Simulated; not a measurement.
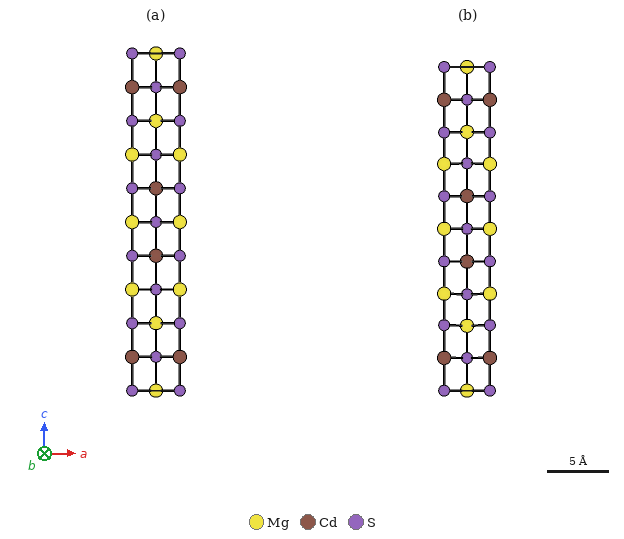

The structure of a crystal of Mg3Cd2S5 (a generated structure, set up in I4/mmm) (coarse preliminary run) before (left) and after (right) a relaxation, at one scale.

Style: ball-and-stick. Shown: the conventional cell (2 times the calculation's cell), along the b axis. Lengths and directions refer to the drawn axes.

The calculation used DFT PBE, scalar-relativistic, plane waves, PAW. Set-up: plane-wave cutoff 420 eV; k-point mesh 6 × 6 × 6; occupations gaussian; smearing width 0.1 eV; no spin polarisation; cell and atoms relaxed; force threshold 0.04 eV/Å; at most 70 steps.

### Summarise the run.

After 3 accepted moves (4 points after the start) the energy has fallen by 0.630 eV per cell of the calculation. Largest force component: 0.29 eV/Å at the start, 0.012 eV/Å at the end. The pressure goes from −6.89 to 0.00 GPa. At 1 point the geometry stayed and the basis and grid were re-selected for the new cell (energy shift of 3.3 meV per cell of the calculation at most each time). The largest moves relative to the cell, 0.065 Å, are those of S atoms. Largest moves by element: S 0.065 Å, Cd 0.034 Å, Mg 0.011 Å. The drawn cell changes as follows: a = b 3.945 → 3.785 Å (−4.0 %), c 27.894 → 26.773 Å (−4.0 %); the volume changes by −11.6 %. Some distances before and after: Mg–S 2.789 → 2.601 Å, Mg–S 2.789 → 2.670 Å, Cd–S 2.789 → 2.677 Å, Mg–S 2.789 → 2.696 Å. Among the angles between lasting bonds that change: Mg–S–Mg 180.0° → 177.7°, S–Mg–S 180.0° → 177.7°. The space group stays I4/mmm (No. 139). Cost: 74 s on 4 threads of Intel(R) Xeon(R) Processor @ 2.50GHz (Skylake/Cascade Lake) (shared host), peak memory 0.8 GiB.
